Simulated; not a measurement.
# Sm³⁺ in [Kr] 4d10 4f7 5p6: an all-electron calculation

Wanted: eigenvalues, radial structure and energy terms of the samarium ion Sm3+.

Method: scalar-relativistic Kohn-Sham, PBE, spin-polarised, spherical densities, point nucleus; open shells are filled with parallel spins first. Code: a radial shooting solver on a logarithmic mesh, Libxc functionals.

### 1 Starting point

| Quantity | Value |
| --- | --- |
| element | samarium (Z = 62) |
| charge | +3 |
| electrons | 59 |
| configuration | [Kr] 4d10 4f7 5p6 |

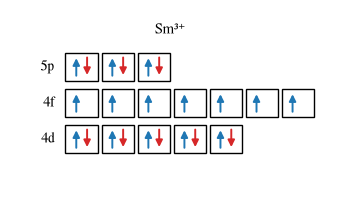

Occupation of the outer shells (arrows by Hund's rule).

In the logs a row gives level, spin channel, occupation and eigenvalue; Etot, Ekin, Encl (electron-nucleus), Eh (Hartree) and Exc are energies, all in hartree; err is the last residual, it the number of iterations.

### 2 Self-consistent calculation

The run's settings:

```text
Z 62
configuration [Kr] 4d10 4f7 5p6
relativity scalar-relativistic
functional pbe,pbe
spin polarised
nucleus point
c 137.035999084
```

Run with:

```sh
$ python run_ks.py task.json out
```

The same process makes all the runs of this session.

Standard output:

```text
1s      1   1.0000       -1716.41728179
2s      1   1.0000        -281.21977763
2p      1   3.0000        -250.94526466
3s      1   1.0000         -62.29058108
3p      1   3.0000         -52.82721462
3d      1   5.0000         -40.01778076
4s      1   1.0000         -13.15707245
4p      1   3.0000         -10.05675150
4d      1   5.0000          -5.70948687
4f      1   7.0000          -1.08079987
5p      1   3.0000          -1.84222445
1s      2   1.0000       -1716.41749512
2s      2   1.0000        -281.21901930
2p      2   3.0000        -250.94484266
3s      2   1.0000         -62.21377269
3p      2   3.0000         -52.75079290
3d      2   5.0000         -39.95914180
4s      2   1.0000         -12.96064515
4p      2   3.0000          -9.85951799
4d      2   5.0000          -5.51096493
4f      2   0.0000          -0.90412135
5p      2   3.0000          -1.74127754
Etot -10423.05873078428
Ekin 11142.150548163592
Encl -25323.04221178279
Eh 3992.8115213639226
Exc -234.9785885290043
err 6.235786612343235e-10
it 15
```

Run time: 0.33 s. Hardware: 1 thread of Arm Neoverse N1, shared host; peak memory 0.23 GiB.

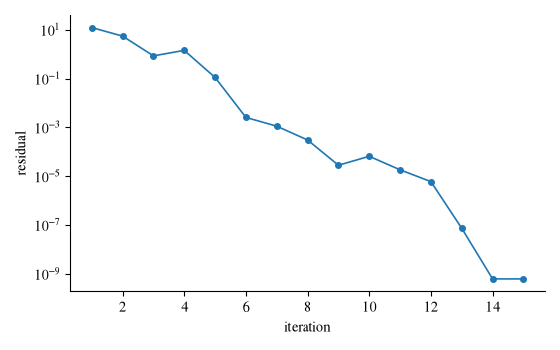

Residual of the self-consistent cycle.

### 3 Radial structure

From the orbitals of this run (lengths in bohr):

| level | occupation | energy (eV) | <r> | outermost maximum (interpolated) | 90 % within | nodes |
| --- | --- | --- | --- | --- | --- | --- |
| 1s down | 1 | -46706 | 0.02274 | 0.0145 | 0.0411 | 0 |
| 1s up | 1 | -46706 | 0.02274 | 0.0145 | 0.0411 | 0 |
| 2s up | 1 | -7652.4 | 0.09700 | 0.0821 | 0.150 | 1 |
| 2s down | 1 | -7652.4 | 0.09699 | 0.0821 | 0.150 | 1 |
| 2p up | 3 | -6828.6 | 0.08547 | 0.0663 | 0.139 | 0 |
| 2p down | 3 | -6828.6 | 0.08546 | 0.0663 | 0.139 | 0 |
| 3s up | 1 | -1695.0 | 0.2550 | 0.234 | 0.374 | 2 |
| 3s down | 1 | -1692.9 | 0.2548 | 0.234 | 0.374 | 2 |
| 3p up | 3 | -1437.5 | 0.2534 | 0.229 | 0.379 | 1 |
| 3p down | 3 | -1435.4 | 0.2531 | 0.229 | 0.379 | 1 |
| 3d up | 5 | -1088.9 | 0.2310 | 0.188 | 0.360 | 0 |
| 3d down | 5 | -1087.3 | 0.2307 | 0.188 | 0.360 | 0 |
| 4s up | 1 | -358.02 | 0.5805 | 0.540 | 0.834 | 3 |
| 4s down | 1 | -352.68 | 0.5802 | 0.540 | 0.834 | 3 |
| 4p up | 3 | -273.66 | 0.6152 | 0.564 | 0.895 | 2 |
| 4p down | 3 | -268.29 | 0.6148 | 0.563 | 0.895 | 2 |
| 4d up | 5 | -155.36 | 0.6743 | 0.589 | 1.01 | 1 |
| 4d down | 5 | -149.96 | 0.6744 | 0.589 | 1.02 | 1 |
| 5p up | 3 | -50.129 | 1.596 | 1.42 | 2.31 | 3 |
| 5p down | 3 | -47.383 | 1.634 | 1.44 | 2.37 | 3 |
| 4f up | 7 | -29.410 | 0.9669 | 0.622 | 1.67 | 0 |
| 4f down | 0 | -24.602 | 1.030 | 0.624 | 1.83 | 0 |

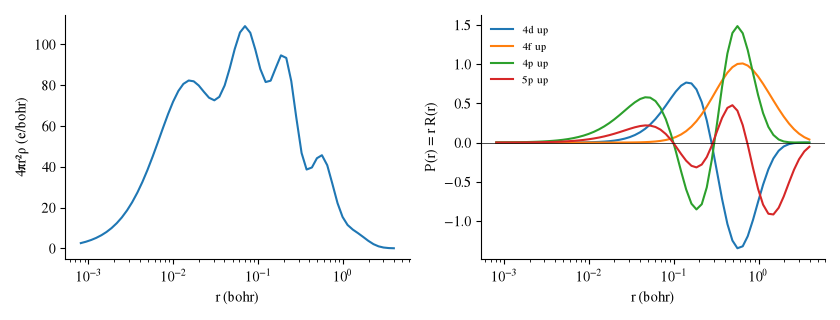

Left: shells in the radial density. Right: radial functions of the outer levels.

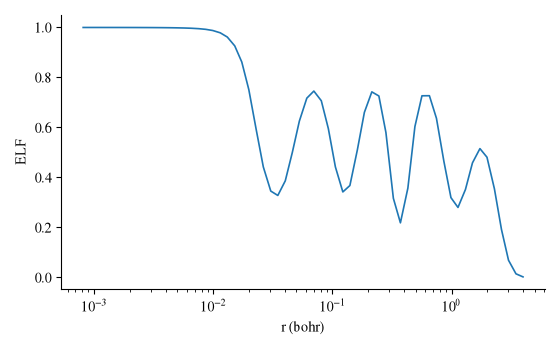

Electron localisation function against radius.

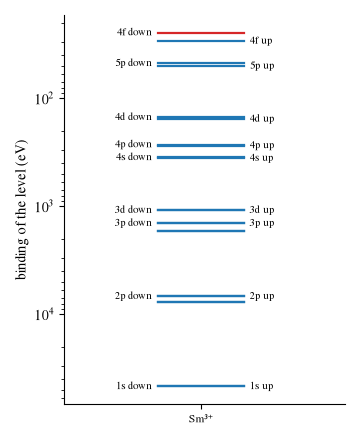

Level scheme on a logarithmic scale; filled levels blue, empty ones red.

Slater integrals of the outer shells (eV):

| integral | shells | value |
| --- | --- | --- |
| F0 | 4f, 4f | 26.293 |
| F2 | 4f, 4f | 12.138 |
| F4 | 4f, 4f | 7.543 |
| F6 | 4f, 4f | 5.406 |
| F0 | 4f, 5p | 17.989 |
| F2 | 4f, 5p | 6.657 |
| G2 | 4f, 5p | 3.866 |
| G4 | 4f, 5p | 2.922 |
| F0 | 4f, 4d | 30.371 |
| F2 | 4f, 4d | 14.188 |

X-ray form factor f at sin θ/λ (1/Å): 0.05: 58.35, 0.15: 53.82, 0.25: 47.41, 0.4: 38.75, 0.6: 30.31, 1: 20.13, 1.5: 14.75.

### 4 Results

```
                        quantity                     value
                    total energy       -10423.0587 hartree
exchange-correlation share of it                    2.25 %
                            −T/E                    1.0690
          highest occupied level         4f up, -29.410 eV
    most extended occupied level  5p down, <r> = 1.63 bohr
 radius at density 0.001 e/bohr³                 3.39 bohr
    maxima of the radial density                         4
```

The radial density shows 4 maxima for 5 occupied principal shells; where shells overlap, one shows as a shoulder or not at all. −T/E is 1.069: with relativity the kinetic term as defined here no longer equals −E. This is not the tabulated ground configuration, so its levels and sizes aren't those of the ground state, and no measured value stands beside it.
